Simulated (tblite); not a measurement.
**Dissociation calculation of CH$_{4}$BNOSi**

- system: CH$_{4}$BNOSi, SMILES OB1C=N[SiH2]1
- method: GFN2-xTB, U-SCC (tblite 0.8.0)

The geometry comes from this level: GFN2-xTB.

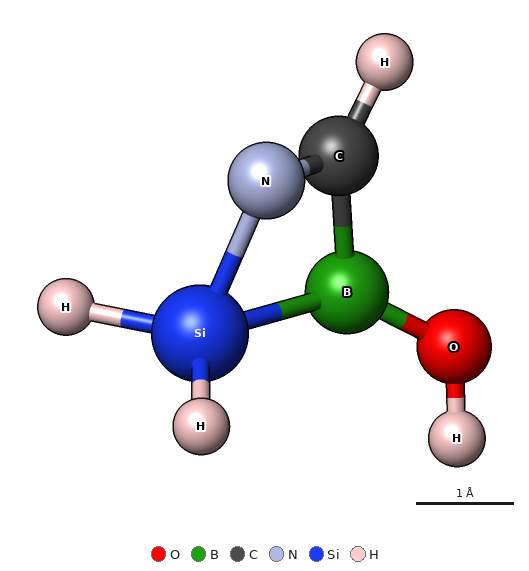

Fig. 1: The input geometry (ball-and-stick view, seen at a tilt).

Input file (script.py):
```python
import json
import numpy as np
from tblite.interface import Calculator
from rdkit import Chem

mol = Chem.MolFromMolFile("molecule.sdf", removeHs=False, sanitize=False)
symbols = [a.GetSymbol() for a in mol.GetAtoms()]
numbers = np.array([a.GetAtomicNum() for a in mol.GetAtoms()])
positions = mol.GetConformer().GetPositions() / 0.5291772

def run(atoms, charge, uhf):
    tb = Calculator("GFN2-xTB", numbers[atoms], positions[atoms], charge=charge, uhf=uhf)
    tb.set("verbosity", 0)
    tb.add("spin-polarization", 1.0)
    return tb.singlepoint()

sp = run(list(range(len(numbers))), 0, 0)
a, b = [0, 1, 2, 3, 4, 5, 7, 8], [6]  # atoms on either side of the bond
channels = [[0, 1, 0, 1], [1, 0, -1, 0]]  # charge and unpaired electrons of a, then of b
print(f"whole molecule: E = {sp.get('energy'):.8f} Eh")
print("fragment a:", " ".join(symbols[i] for i in a), "  fragment b:", " ".join(symbols[i] for i in b))
de = []
for qa, na, qb, nb in channels:
    ea, eb = run(a, qa, na).get("energy"), run(b, qb, nb).get("energy")
    de.append(float(ea + eb - sp.get("energy")))
    print(f"a({qa:+d}, {na}) + b({qb:+d}, {nb}): E(a) = {ea:.6f}, E(b) = {eb:.6f} Eh, snapping energy {de[-1] * 627.5095:.3f} kcal/mol")
out = {k: np.asarray(sp.get(k)).tolist() for k in ("energy", "gradient", "charges", "dipole", "orbital-energies", "orbital-occupations")}
out.update(symbols=symbols, positions=(positions * 0.529177210903).tolist(), snap=de)
json.dump(out, open("results.json", "w"))
```

File molecule.sdf:
```

     RDKit          3D

  9  9  0  0  0  0  0  0  0  0999 V2000
   -0.4126    1.6929   -1.1189 O   0  0  0  0  0  0  0  0  0  0  0  0
    0.1076    0.7666   -0.3092 B   0  0  0  0  0  0  0  0  0  0  0  0
    1.0861   -0.3734   -0.7432 C   0  0  0  0  0  0  0  0  0  0  0  0
    0.5798   -1.3743   -0.1164 N   0  0  0  0  0  0  0  0  0  0  0  0
   -0.4659   -0.5264    1.0721 Si  0  0  0  0  0  4  0  0  0  0  0  0
   -1.2038    2.1600   -0.8491 H   0  0  0  0  0  0  0  0  0  0  0  0
    1.8804   -0.5377   -1.4650 H   0  0  0  0  0  0  0  0  0  0  0  0
    0.2185   -0.6587    2.3586 H   0  0  0  0  0  0  0  0  0  0  0  0
   -1.7899   -1.1490    1.1712 H   0  0  0  0  0  0  0  0  0  0  0  0
  2  1  1  0
  3  2  1  0
  4  3  2  0
  5  4  1  0
  5  2  1  0
  6  1  1  0
  7  3  1  0
  8  5  1  0
  9  5  1  0
M  END
$$$$
```

Machine: 1 thread of Intel Xeon @ 2.50GHz (Skylake/Cascade Lake), 189 GiB of memory available, shared host.

Command:
```bash
python script.py
```

Log:
```
whole molecule: E = -14.09326278 Eh
fragment a: O B C N Si H H H   fragment b: H
a(+0, 1) + b(+0, 1): E(a) = -13.509252, E(b) = -0.429295 Eh, snapping energy 97.086 kcal/mol
a(+1, 0) + b(-1, 0): E(a) = -13.069880, E(b) = -0.610747 Eh, snapping energy 258.933 kcal/mol
```

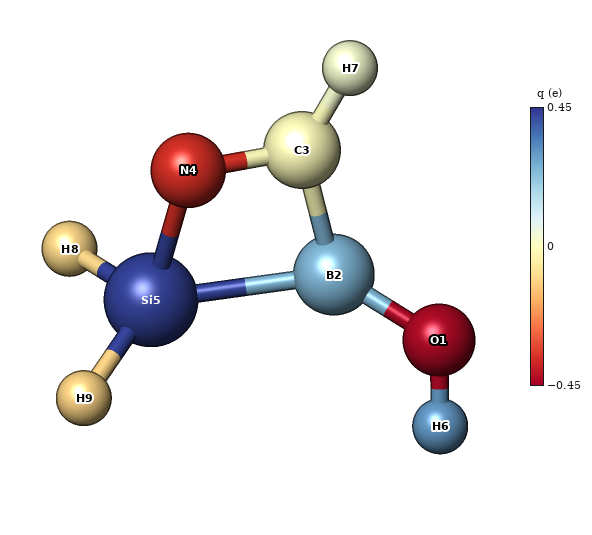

Fig. 2: Mulliken charges, as the colour of each atom (ball-and-stick view, seen at a tilt; atoms are numbered from 1 in the order of the input). By element: O −0.43, B +0.25, C −0.01, N −0.36, Si +0.43 and H −0.11 to +0.30 e.

Summary:

| quantity | value |
| --- | --- |
| outcome | converged |
| total energy | −14.093263 hartree |
| basis functions | 29 |
| largest force | 0.025 eV/Å |
| HOMO | −9.42 eV |
| LUMO | −7.29 eV |
| dipole moment | 3.55 D |
| wall time | 1.5 s |
| peak memory | 0.069 GiB |
